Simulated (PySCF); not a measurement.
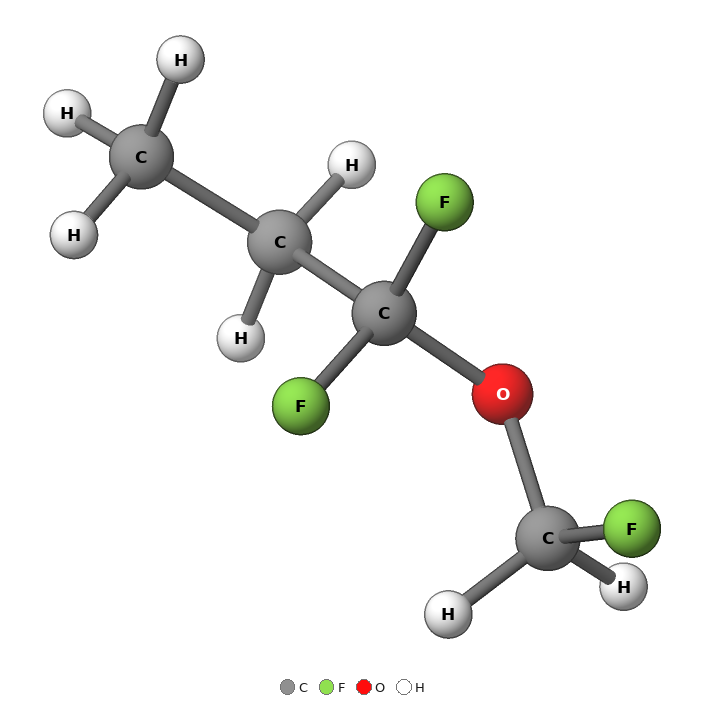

Geometry: an image of a reaction path computed with GFN2-xTB, not a minimum. Properties computed with PBE0/pcSseg-1, gas phase (PySCF 2.14.0).

Predict the main results.

The species is C₄H₇F₃O (`CCC(F)(F)OCF`).
- dipole moment: 3.07 D
- HOMO energy (Kohn–Sham orbital): −9.42 eV
- LUMO energy (Kohn–Sham orbital): 1.46 eV
- HOMO–LUMO gap: 10.88 eV

Cost: the PBE0/pcSseg-1 NMR shielding run behind this (15 atoms in its input) took 41 s (wall time) on one thread of Intel Xeon at 2.5 GHz, with a peak memory of 0.81 GiB. The host was shared, so the time is rough.
